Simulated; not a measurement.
# Hg2Pt: one candidate structure, part 2 of 3

Where does Hg2Pt go from the start given, MoSi2 (C11b) type (I4/mmm, No. 139)?

DFT PBE, scalar-relativistic, plane waves, PAW.

## Step 3: A loose first relaxation

input.yaml reads:

```yaml
crystal:
  lattice:
    - [-1.8577276481, 1.8577276481, 4.5572381367]
    - [1.8577276481, -1.8577276481, 4.5572381367]
    - [1.8577276481, 1.8577276481, -4.5572381367]
  atoms:
    - { symbol: Hg, position: [0.665, 0.665, 0.0] }
    - { symbol: Hg, position: [0.335, 0.335, 0.0] }
    - { symbol: Pt, position: [0.0, 0.0, 0.0] }
basis:
  ecutwfc: 420
kpoints:
  mp_grid: { grid: [6, 6, 6] }
hamiltonian:
  xc: pbe
scf:
  occupations: { method: gaussian, width: 0.1 }
  lower_state_search: "off"
output:
  forces: true
  stress: true
  eigenvalues: true
relax:
  adjacent_minimum: "off"
  f_tol: 0.04
  max_steps: 70
  cell: { stress_tol: 0.4 }
```

Run with:

```
> dft run input.yaml --threads 1 --pin off --max-ram 2560MiB --backend cpu --events-out ev --progress --plain --runs-dir out
```

Standard output:

```text
Warning: RAYON_NUM_THREADS=1 ignored (pool sized by the plan → 1); use --threads N
basis.fft_grid_basis auto: the FFT boxes are laid along the combinations [[1, 0, 1], [0, 1, 1], [0, 0, 1]] of the cell's own vectors, 3.715, 3.715 and 5.260 Å long. The dense box has 25×25×36 points. Along the cell's own vectors, as sized, it would have 36×36×36, 2.07 times as many. Of the 16 symmetry operations that the crystal satisfies within crystal.symmetry.tolerance (time reversal apart; of a slab, those that keep its plane) the dense box along the cell's own vectors carries 16, and the one as laid loses 12 of those. basis.fft_grid_basis: typed keeps the cell's own vectors: state it where this run's energies or levels are differenced outside the engine with another run's, or held beside a run that keeps those vectors.
Engine: dft, aarch64-unknown-linux-gnu
Pseudopotentials: kind: paw
Pseudopotential: Hg, paw, valence charge 20, recommended cutoff 420 eV (normal), Hg.paw
Pseudopotential: Pt, paw, valence charge 18, recommended cutoff 420 eV (normal), Pt.paw
Functional definition: PBE
  parameter kappa = 0.804
  parameter beta = 0.06672455060314922
  exchange = pbe_x(kappa = kappa, mu = beta*pi^2/3)
  correlation = pbe_c(beta = beta)
Crystal: 3 atoms, lattice volume = 62.911 Å³
Basis set: ecut = 420 eV, 1259 PW (Γ), FFT grids on a1+a3, a2+a3, a3, exchange–correlation on 50×50×72 points (8 copies of the dense FFT grid, shifted against one another)
Bands: 35, of which v1, the nominal top of the filled ones, is band 29 counted from 1 (28 counted from 0)
Symmetry: 16 space group operations
Space group: I4/mmm (ITA 139), of the structure as read, at distance tolerance 4.0e-5 Å
k-points: 30 of 216
Non-local potential: Hg, projectors of the file, l = 0: 3, l = 1: 2, l = 2: 2, l = 3: 1
Non-local potential: Pt, projectors of the file, l = 0: 3, l = 1: 2, l = 2: 2, l = 3: 1
PAW form: soft (Blöchl's): semilocal exchange-correlation on the pseudo side does not see the compensation charge
PAW one-centre angular grid: Hg, 590 points (default); XC on 64 Gauss nodes
PAW one-centre angular grid: Pt, 590 points (default); XC on 64 Gauss nodes
Initial density: superposition of atomic densities (neutral atoms: chi_scale 0, normalization atom), corrected by the library's trained network
Initial wavefunctions: pseudopotential atomic-orbital guess
Functional: x = pbe(κ = 0.804, μ = 0.2195149727645171), c = pbe(β = 0.06672455060314922)
SCF iter   1: F=—  HF=-40149.340193 eV  |F-HF|=—  |Δ(HF+E_count)|=         —  Δρ=2.94e-3  dr2=8.91e-3  ethr=1.77e-3  ⟨swp⟩=5.4  Hψ=3596  notcnv=0  defer=7
preconditioner: auto → Resta (q_TF=auto, 2.692 Å⁻¹)  ε∞=7.8  [insulator: Δε(μ)=0.120 eV  Ē_g=10.444 eV  σ=0.100 eV  W_gap=0.51  n_scr=22 (ndim 8)  ℏωp=27.3 eV  f_vac=0.000  D(μ)=1.00/eV (n_scr^D=2)  ε∞_Penn≈7.8]
SCF iter   2: F=—  HF=-40149.341515 eV  |F-HF|=—  |Δ(HF+E_count)|=   1.32e-3  Δρ=1.40e-3  dr2=2.19e-3  ethr=1.54e-5  ⟨swp⟩=2.1  Hψ=1505  notcnv=0  defer=8
SCF iter   3: F=—  HF=-40149.341379 eV  |F-HF|=—  |Δ(HF+E_count)|=   1.36e-4  Δρ=2.49e-4  dr2=4.51e-5  ethr=3.77e-6  ⟨swp⟩=2.0  Hψ=1194  notcnv=0  defer=8
SCF iter   4: F=—  HF=-40149.341380 eV  |F-HF|=—  |Δ(HF+E_count)|=   1.41e-6  Δρ=6.76e-5  dr2=3.62e-6  ethr=7.77e-8  ⟨swp⟩=2.2  Hψ=1534  notcnv=0  defer=8
SCF iter   5: F=—  HF=-40149.341380 eV  |F-HF|=—  |Δ(HF+E_count)|=   1.30e-7  Δρ=2.09e-5  dr2=2.67e-7  ethr=6.25e-9  ⟨swp⟩=2.2  Hψ=1523  notcnv=0  defer=8
SCF iter   6: F=-40149.341381 eV  HF=-40149.341380 eV  |F-HF|=3.03e-9  |Δ(HF+E_count)|=   1.29e-9  Δρ=5.03e-6  dr2=1.09e-8  ethr=1.72e-10  ⟨swp⟩=7.9  Hψ=4124  notcnv=0
SCF 1 converged in 6 iterations: F = -40149.341381 eV  dr2 = 1.09e-8
relax step   1: F+E_penalty+E_count = -40149.34138050 eV  Δ(F+E_penalty+E_count) = +0.000e0 eV  max|allowed force component| = 2.504e-1 eV/Å  Δτ_max = 0.0000 Å  P = -5.155 GPa  Ω = 62.911 Å³  (6 SCF iters, dr2 threshold 1.00e-7 eV, accepted)
Crystal: 3 atoms, lattice volume = 56.446 Å³
Basis set: ecut = 420 eV, 1083 PW (Γ), FFT grids on a1+a3, a2+a3, a3, exchange–correlation on 50×50×72 points (8 copies of the dense FFT grid, shifted against one another)
Initial density: handed on by an earlier stage of this run
Initial wavefunctions: those handed on with the density
iter 1 solved again at ethr=3.03e-5 eV; its pass at ethr=3.10e-3 eV (dr2=1.76e-2 eV) is discarded
SCF iter   1: F=—  HF=-40149.363152 eV  |F-HF|=—  |Δ(HF+E_count)|=         —  Δρ=6.37e-3  dr2=1.81e-2  ethr=3.03e-5  ⟨swp⟩=2.4  Hψ=5401  notcnv=0
preconditioner: auto → Kerker (q_TF=auto, 2.741 Å⁻¹)  [metal: Δε(μ)=0.070 eV  Ē_g=11.255 eV  σ=0.100 eV  W_gap=0.37  n_scr=14 (ndim 8)  ℏωp=28.8 eV  f_vac=0.000  D(μ)=1.45/eV (n_scr^D=10)]
SCF iter   2: F=—  HF=-40149.359453 eV  |F-HF|=—  |Δ(HF+E_count)|=   3.70e-3  Δρ=3.26e-3  dr2=4.32e-3  ethr=3.03e-5  ⟨swp⟩=2.4  Hψ=1547  notcnv=0
SCF iter   3: F=—  HF=-40149.358603 eV  |F-HF|=—  |Δ(HF+E_count)|=   8.50e-4  Δρ=8.86e-4  dr2=3.22e-4  ethr=7.44e-6  ⟨swp⟩=2.0  Hψ=1355  notcnv=0
SCF iter   4: F=—  HF=-40149.358613 eV  |F-HF|=—  |Δ(HF+E_count)|=   9.84e-6  Δρ=2.48e-4  dr2=3.05e-5  ethr=5.54e-7  ⟨swp⟩=2.8  Hψ=1825  notcnv=0
SCF iter   5: F=—  HF=-40149.358618 eV  |F-HF|=—  |Δ(HF+E_count)|=   4.77e-6  Δρ=5.71e-5  dr2=1.62e-6  ethr=5.27e-8  ⟨swp⟩=2.3  Hψ=1507  notcnv=0
SCF iter   6: F=-40149.358618 eV  HF=-40149.358618 eV  |F-HF|=6.52e-8  |Δ(HF+E_count)|=   2.27e-7  Δρ=1.74e-5  dr2=1.69e-7  ethr=5.17e-10  ⟨swp⟩=5.3  Hψ=4159  notcnv=0
SCF 2 converged in 6 iterations: F = -40149.358618 eV  dr2 = 1.69e-7
relax step   2: F+E_penalty+E_count = -40149.35861825 eV  Δ(F+E_penalty+E_count) = -1.724e-2 eV  max|allowed force component| = 4.013e-1 eV/Å  Δτ_max = 0.0426 Å  P = +6.248 GPa  Ω = 56.446 Å³  energy of the carried Pulay correction = +2.214e-3 eV  (6 SCF iters, dr2 threshold 3.00e-7 eV, accepted)
Crystal: 3 atoms, lattice volume = 59.809 Å³
Basis set: ecut = 420 eV, 1179 PW (Γ), FFT grids on a1+a3, a2+a3, a3, exchange–correlation on 50×50×72 points (8 copies of the dense FFT grid, shifted against one another)
iter 1 solved again at ethr=8.53e-6 eV; its pass at ethr=3.10e-3 eV (dr2=4.95e-3 eV) is discarded
SCF iter   1: F=—  HF=-40149.417766 eV  |F-HF|=—  |Δ(HF+E_count)|=         —  Δρ=3.34e-3  dr2=5.37e-3  ethr=8.53e-6  ⟨swp⟩=2.0  Hψ=5225  notcnv=0
preconditioner: auto → none  [insulator: Δε(μ)=0.109 eV  Ē_g=10.855 eV  σ=0.100 eV  W_gap=0.55  n_scr=14 (ndim 8)  ℏωp=28.0 eV  f_vac=0.000  D(μ)=1.13/eV (n_scr^D=2)  ε∞_Penn≈7.7]
SCF iter   2: F=—  HF=-40149.416486 eV  |F-HF|=—  |Δ(HF+E_count)|=   1.28e-3  Δρ=1.34e-3  dr2=5.04e-4  ethr=8.53e-6  ⟨swp⟩=2.0  Hψ=1456  notcnv=0
SCF iter   3: F=—  HF=-40149.416471 eV  |F-HF|=—  |Δ(HF+E_count)|=   1.56e-5  Δρ=4.87e-4  dr2=5.93e-5  ethr=8.69e-7  ⟨swp⟩=1.2  Hψ=1155  notcnv=0
SCF iter   4: F=—  HF=-40149.416482 eV  |F-HF|=—  |Δ(HF+E_count)|=   1.08e-5  Δρ=6.74e-5  dr2=3.52e-6  ethr=1.02e-7  ⟨swp⟩=2.1  Hψ=1494  notcnv=0
iter 5 did not close the SCF: its close was put off for the readings that it lacked (scf_convergence_deferred on its scf_iter line)
SCF iter   5: F=-40149.416481 eV  HF=-40149.416481 eV  |F-HF|=1.29e-8  |Δ(HF+E_count)|=   4.29e-7  Δρ=2.52e-5  dr2=1.97e-7  ethr=6.08e-9  ⟨swp⟩=2.0  Hψ=1522  notcnv=0
SCF iter   6: F=-40149.416481 eV  HF=-40149.416481 eV  |F-HF|=5.62e-9  |Δ(HF+E_count)|=   5.06e-8  Δρ=6.93e-6  dr2=6.60e-9  ethr=3.40e-10  ⟨swp⟩=2.2  Hψ=3629  notcnv=0
SCF 3 converged in 6 iterations: F = -40149.416481 eV  dr2 = 6.60e-9
relax step   3: F+E_penalty+E_count = -40149.41648126 eV  Δ(F+E_penalty+E_count) = -5.786e-2 eV  max|allowed force component| = 3.697e-2 eV/Å  Δτ_max = 0.0262 Å  P = -0.814 GPa  Ω = 59.809 Å³  energy of the carried Pulay correction = +1.033e-3 eV  (6 SCF iters, dr2 threshold 3.00e-7 eV, accepted)
Crystal: 3 atoms, lattice volume = 59.443 Å³
Basis set: ecut = 420 eV, 1171 PW (Γ), FFT grids on a1+a3, a2+a3, a3, exchange–correlation on 50×50×72 points (8 copies of the dense FFT grid, shifted against one another)
iter 1 solved again at ethr=4.26e-7 eV; its pass at ethr=3.10e-3 eV (dr2=2.47e-4 eV) is discarded
SCF iter   1: F=—  HF=-40149.422064 eV  |F-HF|=—  |Δ(HF+E_count)|=         —  Δρ=9.33e-4  dr2=1.89e-4  ethr=4.26e-7  ⟨swp⟩=2.1  Hψ=5435  notcnv=0
preconditioner: auto → none  [insulator: Δε(μ)=0.139 eV  Ē_g=10.889 eV  σ=0.100 eV  W_gap=0.66  n_scr=14 (ndim 8)  ℏωp=28.1 eV  f_vac=0.000  D(μ)=0.91/eV (n_scr^D=2)  ε∞_Penn≈7.7]
SCF iter   2: F=—  HF=-40149.422034 eV  |F-HF|=—  |Δ(HF+E_count)|=   3.01e-5  Δρ=4.28e-4  dr2=2.66e-5  ethr=3.25e-7  ⟨swp⟩=2.0  Hψ=1333  notcnv=0
SCF iter   3: F=—  HF=-40149.422036 eV  |F-HF|=—  |Δ(HF+E_count)|=   2.51e-6  Δρ=1.01e-4  dr2=2.31e-6  ethr=4.59e-8  ⟨swp⟩=2.3  Hψ=1526  notcnv=0
iter 4 did not close the SCF: its close was put off for the readings that it lacked (scf_convergence_deferred on its scf_iter line)
SCF iter   4: F=-40149.422036 eV  HF=-40149.422036 eV  |F-HF|=1.15e-7  |Δ(HF+E_count)|=   1.27e-7  Δρ=1.59e-5  dr2=1.82e-7  ethr=3.98e-9  ⟨swp⟩=2.0  Hψ=1516  notcnv=0
iter 5 did not close the SCF: its close was put off for the readings that it lacked (scf_convergence_deferred on its scf_iter line)
SCF iter   5: F=-40149.422036 eV  HF=-40149.422036 eV  |F-HF|=2.41e-9  |Δ(HF+E_count)|=   2.93e-8  Δρ=5.08e-6  dr2=1.19e-8  ethr=3.13e-10  ⟨swp⟩=2.0  Hψ=1533  notcnv=0
SCF iter   6: F=-40149.422036 eV  HF=-40149.422036 eV  |F-HF|=2.62e-10  |Δ(HF+E_count)|=   1.32e-9  Δρ=1.26e-6  dr2=3.65e-10  ethr=2.05e-11  ⟨swp⟩=1.9  Hψ=3016  notcnv=0
SCF 4 converged in 6 iterations: F = -40149.422036 eV  dr2 = 3.65e-10
relax step   4: F+E_penalty+E_count = -40149.42203640 eV  Δ(F+E_penalty+E_count) = -5.555e-3 eV  max|allowed force component| = 5.996e-2 eV/Å  Δτ_max = 0.0042 Å  P = +0.036 GPa  Ω = 59.443 Å³  energy of the carried Pulay correction = +1.158e-3 eV  (6 SCF iters, dr2 threshold 3.00e-7 eV, accepted)
Crystal: 3 atoms, lattice volume = 59.370 Å³
iter 1 solved again at ethr=1.84e-7 eV; its pass at ethr=3.10e-3 eV (dr2=1.07e-4 eV) is discarded
SCF iter   1: F=—  HF=-40149.424038 eV  |F-HF|=—  |Δ(HF+E_count)|=         —  Δρ=7.88e-4  dr2=1.18e-4  ethr=1.84e-7  ⟨swp⟩=2.2  Hψ=5445  notcnv=0
preconditioner: auto → none  [insulator: Δε(μ)=0.114 eV  Ē_g=10.913 eV  σ=0.100 eV  W_gap=0.54  n_scr=14 (ndim 8)  ℏωp=28.1 eV  f_vac=0.000  D(μ)=0.77/eV (n_scr^D=2)  ε∞_Penn≈7.6]
SCF iter   2: F=—  HF=-40149.424031 eV  |F-HF|=—  |Δ(HF+E_count)|=   6.69e-6  Δρ=3.75e-4  dr2=2.01e-5  ethr=1.84e-7  ⟨swp⟩=1.0  Hψ=1051  notcnv=0
SCF iter   3: F=—  HF=-40149.424036 eV  |F-HF|=—  |Δ(HF+E_count)|=   4.52e-6  Δρ=5.73e-5  dr2=1.45e-6  ethr=3.46e-8  ⟨swp⟩=2.2  Hψ=1577  notcnv=0
iter 4 did not close the SCF: its close was put off for the readings that it lacked (scf_convergence_deferred on its scf_iter line)
SCF iter   4: F=-40149.424036 eV  HF=-40149.424036 eV  |F-HF|=9.08e-8  |Δ(HF+E_count)|=   9.86e-8  Δρ=1.22e-5  dr2=1.34e-7  ethr=2.50e-9  ⟨swp⟩=2.0  Hψ=1538  notcnv=0
iter 5 did not close the SCF: its close was put off for the readings that it lacked (scf_convergence_deferred on its scf_iter line)
SCF iter   5: F=-40149.424036 eV  HF=-40149.424036 eV  |F-HF|=4.73e-10  |Δ(HF+E_count)|=   2.53e-8  Δρ=3.48e-6  dr2=4.09e-9  ethr=2.30e-10  ⟨swp⟩=2.0  Hψ=1534  notcnv=0
SCF iter   6: F=-40149.424036 eV  HF=-40149.424036 eV  |F-HF|=2.11e-10  |Δ(HF+E_count)|=   1.43e-9  Δρ=1.10e-6  dr2=2.09e-10  ethr=7.05e-12  ⟨swp⟩=1.1  Hψ=2688  notcnv=0
SCF 5 converged in 6 iterations: F = -40149.424036 eV  dr2 = 2.09e-10
relax step   5: F+E_penalty+E_count = -40149.42403584 eV  Δ(F+E_penalty+E_count) = -1.999e-3 eV  max|allowed force component| = 5.365e-2 eV/Å  Δτ_max = 0.0048 Å  P = +0.411 GPa  Ω = 59.370 Å³  energy of the carried Pulay correction = +1.183e-3 eV  (6 SCF iters, dr2 threshold 3.00e-7 eV, accepted)
Crystal: 3 atoms, lattice volume = 59.660 Å³
iter 1 solved again at ethr=4.75e-7 eV; its pass at ethr=3.10e-3 eV (dr2=2.75e-4 eV) is discarded
SCF iter   1: F=—  HF=-40149.424725 eV  |F-HF|=—  |Δ(HF+E_count)|=         —  Δρ=5.72e-4  dr2=7.88e-5  ethr=4.75e-7  ⟨swp⟩=2.4  Hψ=4685  notcnv=0
preconditioner: auto → Kerker (q_TF=auto, 2.715 Å⁻¹)  [metal: Δε(μ)=0.068 eV  Ē_g=10.884 eV  σ=0.100 eV  W_gap=0.35  n_scr=14 (ndim 8)  ℏωp=28.0 eV  f_vac=0.000  D(μ)=0.72/eV (n_scr^D=2)]
SCF iter   2: F=—  HF=-40149.424711 eV  |F-HF|=—  |Δ(HF+E_count)|=   1.35e-5  Δρ=3.06e-4  dr2=1.77e-5  ethr=1.36e-7  ⟨swp⟩=1.8  Hψ=1094  notcnv=0
SCF iter   3: F=—  HF=-40149.424711 eV  |F-HF|=—  |Δ(HF+E_count)|=   6.85e-7  Δρ=6.96e-5  dr2=2.15e-6  ethr=3.06e-8  ⟨swp⟩=2.1  Hψ=1617  notcnv=0
SCF iter   4: F=-40149.424711 eV  HF=-40149.424711 eV  |F-HF|=3.08e-8  |Δ(HF+E_count)|=   9.48e-8  Δρ=1.99e-5  dr2=2.03e-7  ethr=5.17e-10  ⟨swp⟩=3.3  Hψ=3895  notcnv=0
SCF 6 converged in 4 iterations: F = -40149.424711 eV  dr2 = 2.03e-7
relax step   6: F+E_penalty+E_count = -40149.42471091 eV  Δ(F+E_penalty+E_count) = -6.751e-4 eV  max|allowed force component| = 8.468e-3 eV/Å  Δτ_max = 0.0067 Å  P = -0.001 GPa  Ω = 59.660 Å³  energy of the carried Pulay correction = +1.084e-3 eV  (4 SCF iters, dr2 threshold 3.00e-7 eV, accepted)
Initial wavefunctions: pseudopotential atomic-orbital guess (no wavefunctions were taken with the density)
iter 1 solved again at ethr=2.33e-8 eV; its pass at ethr=3.10e-3 eV (dr2=1.35e-5 eV) is discarded
SCF iter   1: F=—  HF=-40149.423494 eV  |F-HF|=—  |Δ(HF+E_count)|=         —  Δρ=1.70e-4  dr2=2.83e-6  ethr=2.33e-8  ⟨swp⟩=3.0  Hψ=6302  notcnv=0
preconditioner: auto → Kerker (q_TF=auto, 2.715 Å⁻¹)  [metal: Δε(μ)=0.068 eV  Ē_g=10.883 eV  σ=0.100 eV  W_gap=0.35  n_scr=14 (ndim 8)  ℏωp=28.0 eV  f_vac=0.000  D(μ)=0.72/eV (n_scr^D=2)]
SCF iter   2: F=—  HF=-40149.423498 eV  |F-HF|=—  |Δ(HF+E_count)|=   4.20e-6  Δρ=8.95e-5  dr2=7.34e-7  ethr=4.88e-9  ⟨swp⟩=2.0  Hψ=1856  notcnv=0
SCF iter   3: F=—  HF=-40149.423499 eV  |F-HF|=—  |Δ(HF+E_count)|=   8.37e-7  Δρ=1.02e-5  dr2=2.01e-8  ethr=1.27e-9  ⟨swp⟩=2.0  Hψ=1810  notcnv=0
SCF iter   4: F=—  HF=-40149.423499 eV  |F-HF|=—  |Δ(HF+E_count)|=   1.43e-8  Δρ=2.02e-6  dr2=2.73e-9  ethr=3.31e-12  ⟨swp⟩=4.9  Hψ=3784  notcnv=0
SCF iter   5: F=-40149.423499 eV  HF=-40149.423499 eV  |F-HF|=3.64e-11  |Δ(HF+E_count)|=  5.17e-10  Δρ=5.56e-7  dr2=2.03e-10  ethr=3.31e-12  ⟨swp⟩=3.9  Hψ=3024  notcnv=0
SCF 7 converged in 5 iterations: F = -40149.423499 eV  dr2 = 2.03e-10
relax step   7: F+E_penalty+E_count = -40149.42349930 eV  Δ(F+E_penalty+E_count) = +1.212e-3 eV  max|allowed force component| = 8.241e-3 eV/Å  Δτ_max = 0.0000 Å  P = +0.005 GPa  Ω = 59.660 Å³  stress off target by 7.71e-2 GPa  SCF on the basis re-selected at this cell (its energy is not comparable with the rows above)  (5 SCF iters)
basis re-selected at this cell: Δ(F+E_penalty+E_count) = +1.212e-3 eV, ΔP = +0.005 GPa vs the last step (what re-selecting the basis moved, of the pressure what is left beyond the Pulay correction that the steps carried, after the strain that the cell walked since its last selection, with what the two solves' SCF thresholds leave and, on support functions, any second-order correction that the steps lacked; it is no measure of the basis error at this ecutwfc). This SCF's stress stands 7.71e-2 GPa from its target on what of the cell is left free (relax.cell.stress_tol is 4.00e-1 GPa) and its largest allowed force component is 8.24e-3 eV/Å (relax.f_tol is 4.00e-2 eV/Å): within both
SCF converged after 5 iterations
Free energy (F): -40149.423499 eV
Harris-Foulkes:  -40149.423499 eV  (|F-HF|=3.64e-11)
Internal energy: -40149.419894 eV  (E = F + TS)
E sigma→0 (E₀):  -40149.421697 eV
Entropy (-TS):   -0.003605 eV (-1.202 meV/atom)
Fermi energy:    17.766867 eV
--- Per-component energies (eV) ---
  E_band       = -882.971623
  E_kinetic    = 1844.961157
  E_local      = -6329.673873  (includes V_loc(G=0)·N_el)
  E_nonlocal   = 345.695001
  E_hartree    = 2626.176462
  E_xc         = -702.480431
  E_vxc        = -827.325235  (∫ρ·V_xc dr)
  E_paw        = -29342.000006  (= ΣΔE_a)
  E_vpaw       = -1168.983550  (= ΣTr[D̂ρ^β])
  E_aug_tail   = 0.002016  (compensation charges beyond the density's cutoff)
  E_ewald      = -8592.100220
  E_smearing   = -0.003605  (= −TS)
  E_closure    = 0.000000  (closes the sum)
  Σ components = -40149.423499   (vs F -40149.423499, Δ=0.00e0)
--- Forces (eV/Å), atoms counted from 1 ---
  atom   1  Hg    -0.00000000     0.00000000    -0.00824053
  atom   2  Hg     0.00000000     0.00000000     0.00824053
  atom   3  Pt     0.00000000     0.00000000    -0.00000000
  max |Σ_I F_I| component: 1.73e-18 eV/Å
--- Stress (GPa, compression-positive) ---
        0.045546      -0.000000      -0.000000
       -0.000000       0.045546       0.000000
       -0.000000       0.000000      -0.077092
  P = ⅓ Tr σ = 0.0047 GPa (0.047 kbar)
--- Band table (eV; the first three rows and the last of 30) ---
  k-point 0: bands = ["-97.3175", "-97.3136", "-79.8026", "-45.8197", "-45.7647", "-45.7647", "-45.7563", "-45.7393", "-45.7393", "-34.1200", "-34.0369", "-34.0369", "8.0751", "9.9513", "10.1342", "10.2757", "10.3951", "10.7247", "10.7247", "10.7701", "10.7701", "10.8109", "11.5970", "14.1967", "15.3102", "15.3135", "15.3135", "16.1788", "18.7674", "20.4112", "24.0414", "24.8528", "24.8789", "24.8789", "24.9646"]
  k-point 1: bands = ["-97.3172", "-97.3138", "-79.8026", "-45.8187", "-45.7666", "-45.7661", "-45.7487", "-45.7469", "-45.7390", "-34.1198", "-34.0386", "-34.0384", "8.6971", "9.9286", "10.0984", "10.2935", "10.3231", "10.4626", "10.7258", "10.7446", "10.8018", "11.1283", "11.6361", "14.5281", "15.1644", "15.3385", "15.4498", "16.0208", "19.7030", "20.8152", "20.8643", "21.3659", "23.1785", "23.5088", "27.7887"]
  k-point 2: bands = ["-97.3166", "-97.3144", "-79.8025", "-45.8150", "-45.7689", "-45.7656", "-45.7639", "-45.7384", "-45.7384", "-34.1194", "-34.0416", "-34.0415", "9.2244", "9.8426", "10.1464", "10.3621", "10.3938", "10.3945", "10.8609", "11.0053", "11.2422", "11.7352", "11.9702", "14.4654", "14.6660", "15.4935", "15.6578", "15.9847", "17.7753", "19.6349", "21.2869", "21.5317", "22.1789", "22.9101", "23.1057"]
  k-point 29: bands = ["-97.3159", "-97.3152", "-79.8026", "-45.8033", "-45.7726", "-45.7686", "-45.7686", "-45.7354", "-45.7354", "-34.1205", "-34.0368", "-34.0368", "9.2932", "9.6497", "9.8407", "10.2362", "10.2362", "10.3650", "10.7685", "11.1704", "11.2857", "11.2857", "11.2958", "12.1859", "15.3261", "15.9181", "15.9181", "15.9889", "16.2241", "20.6075", "20.6075", "22.6832", "27.7346", "28.3845", "30.5360"]
--- Relaxed structure (6 steps of the walk, 6 accepted, 1 SCFs on fresh bases) ---
  F+E_penalty+E_count = -40149.42349930 eV   max|allowed force component| = 8.241e-3 eV/Å   (the final SCF, on the basis selected at the relaxed cell)
  cell:  # Å, volume = 59.6599 Å³
    - [-1.8544935717191924, 1.8544935717191924, 4.3368265813325575]
    - [1.8544935717191924, -1.8544935717191924, 4.3368265813325575]
    - [1.8544935717191924, 1.8544935717191924, -4.3368265813325575]
  atoms:
    - { symbol: Hg, position: [0.6639906751123311, 0.6639906751123311, 2.6457773383871606e-35] }
    - { symbol: Hg, position: [0.336009324887669, 0.336009324887669, 2.2408114192462686e-35] }
    - { symbol: Pt, position: [-1.1102360654625493e-18, -1.1102360654625493e-18, -4.88658875763343e-35] }
```

Wall time 22 s (1 thread of Arm Neoverse V1, shared host); peak memory 0.34 GiB.

Relaxation path:

```csv
step,E - E(step 1) (eV/cell),largest force component (eV/Å),pressure (GPa),volume (Å³)
1,0.0000,0.2504,-5.15,62.91
2,-0.0172,0.4013,6.25,56.45
3,-0.0751,0.0370,-0.81,59.81
4,-0.0807,0.0600,0.04,59.44
5,-0.0827,0.0536,0.41,59.37
6,-0.0833,0.0085,0.00,59.66
7,-0.0821,0.0082,0.00,59.66
```

Step 1 is the start. Step 7 repeats the geometry before it on a plane-wave basis chosen anew for that cell, so its energy need not be comparable with the rows above.

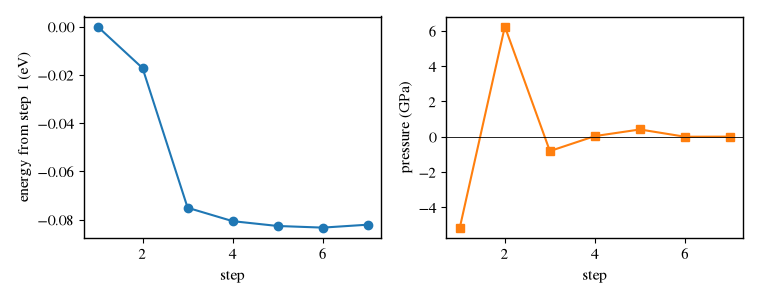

Energy and pressure along the relaxation.

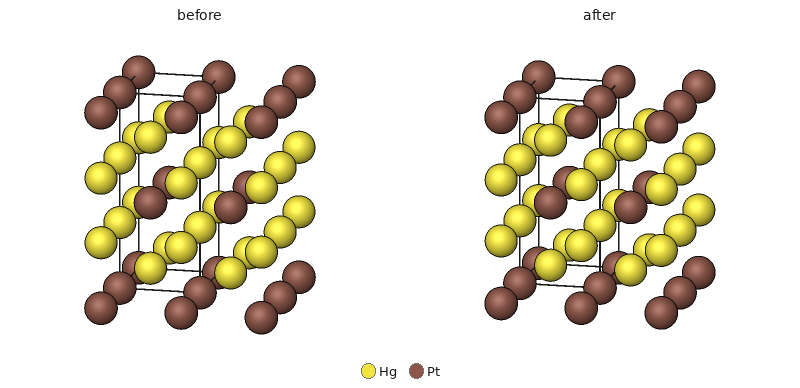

Before and after, at one scale.

Lengths and angles in the start's conventional setting:

|  | before | after | change |
| --- | --- | --- | --- |
| a (Å) | 3.715 | 3.709 | -0.2 % |
| b (Å) | 3.715 | 3.709 | -0.2 % |
| c (Å) | 9.114 | 8.674 | -4.8 % |
| volume (Å³/atom) | 20.97 | 19.89 | -5.2 % |
| shortest distance (Å) | 3.008 | 2.845 | -5.4 % |
| space group (0.01 Å) | I4/mmm | I4/mmm | same |

Forces and stress were held to the start's 16 operations: a distortion of lower symmetry was not tested.

(Part 2 of 3 ends here.)
